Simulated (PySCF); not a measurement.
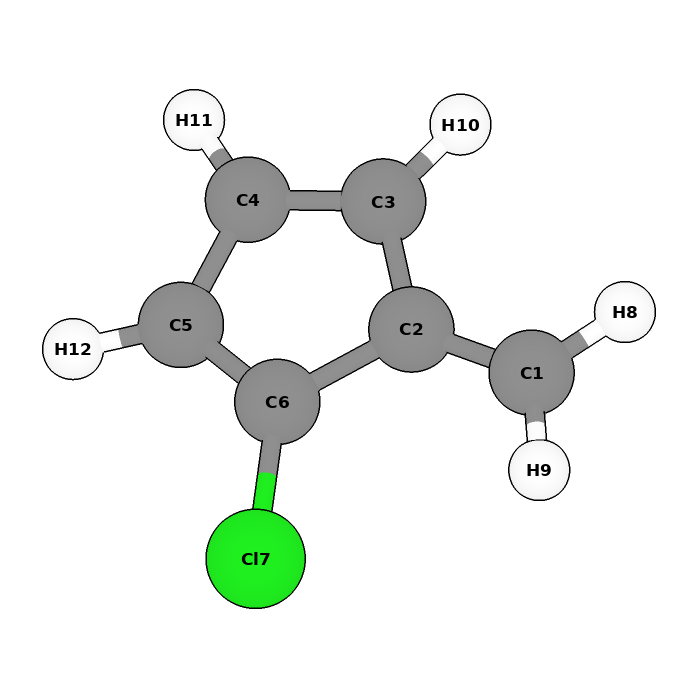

Every bond is drawn as one stick. Computed geometry: GFN2-xTB optimisation. No frequency run is at hand to confirm it as a minimum. Level of theory: PBE0/pcSseg-1 (PySCF 2.14.0).

List the Mayer bond orders of C1–C2, C1–H8, C1–H9, C2–C3, C2–C6, C3–C4, C3–H10, C4–C5, C4–H11, C5–C6, C5–H12, C6–Cl7.

| bond | Mayer order | length (Å) |
| --- | --- | --- |
| C1–C2 | 1.88 | 1.333 |
| C1–H8 | 0.93 | 1.077 |
| C1–H9 | 0.92 | 1.077 |
| C2–C3 | 1.07 | 1.460 |
| C2–C6 | 1.00 | 1.470 |
| C3–C4 | 1.73 | 1.345 |
| C3–H10 | 0.99 | 1.073 |
| C4–C5 | 1.10 | 1.454 |
| C4–H11 | 0.98 | 1.075 |
| C5–C6 | 1.65 | 1.346 |
| C5–H12 | 0.99 | 1.074 |
| C6–Cl7 | 1.08 | 1.708 |

The PBE0/pcSseg-1 NMR shielding run behind this (12 atoms in its input) took 18 s of wall time on one thread of Arm Neoverse V2, with a peak memory of 0.72 GiB. The host was shared with other jobs.
